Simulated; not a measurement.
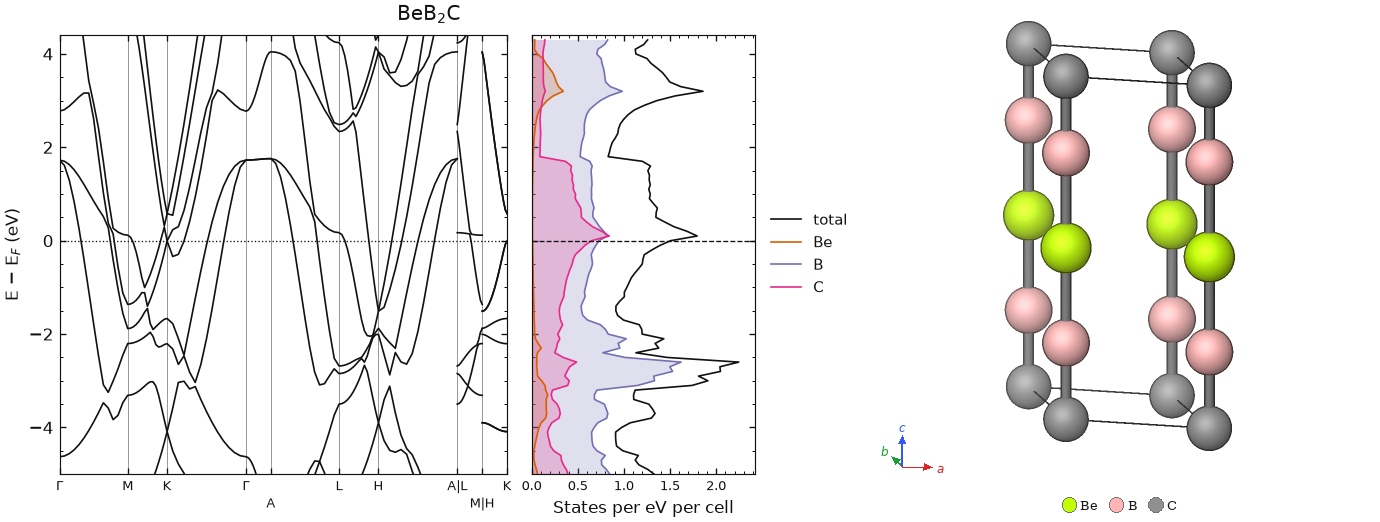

Write a caption that states what the plot shows.

Band structure and density of states of BeB$_{2}$C, space group P6/mmm, 4 atoms in the cell, beside the structure. Level of theory: DFT PBE, scalar-relativistic, plane waves, PAW, no spin polarisation, 21×21×8 k mesh. Energies are counted from the Fermi level. The partial curves are projected on Löwdin-orthogonalised atomic shells.

A metal: 4 bands cross the Fermi level along this path. At H the nearest levels lie 1.51 eV below and 4.04 eV above the Fermi level. The density of states at the Fermi level is about 1.5 per eV and cell (mean within 0.25 eV), or 0.38 per atom. By projected weight, the states within 0.3 eV of the Fermi level are B (55 %) and C (45 %).

The structure is an invented one, so it need not be a known or stable phase.

The PBE single point behind this (4 atoms in its input) needed 61 s (wall time) on one thread of Arm Neoverse V2, with a peak memory of 0.42 GiB. The host was shared with other jobs. The program was a development build.
